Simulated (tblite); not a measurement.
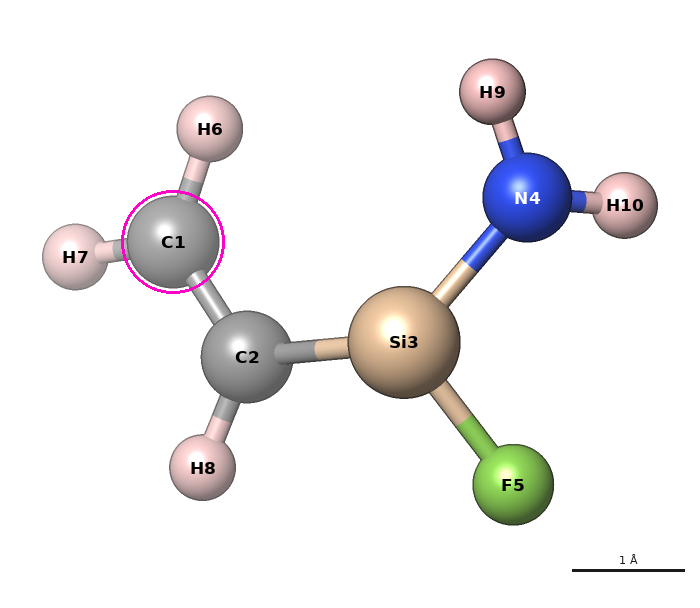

Orthographic view. Atoms fade into the background with distance from the viewer. The species is neutral and a spin doublet. The computed structure is the end point of a GFN2-xTB optimisation. A GFN2-xTB frequency run at this geometry shows a minimum.

### Name the neighbours of the circled atom.

The circled atom is C1; it is bonded to C2, H6, H7.

### Which atom is farthest from the viewer?

H7, 1.5 Å behind the mean position.

### Of C2 and Si3, which is nearer the viewer?

Si3; the bond to C2 points away from the viewer, so it looks shorter than its 1.86 Å.

### What is the shortest path along bonds from the circled atom to H9?

C1–C2–Si3–N4–H9, 4 bonds; through space the two are 3.67 Å apart.

The GFN2-xTB harmonic vibrations run behind this (10 atoms in its input) needed 0.19 s of wall time on one thread of Arm Neoverse V1, with a peak memory of 0.17 GiB. The host was shared with other jobs, which can slow a run.
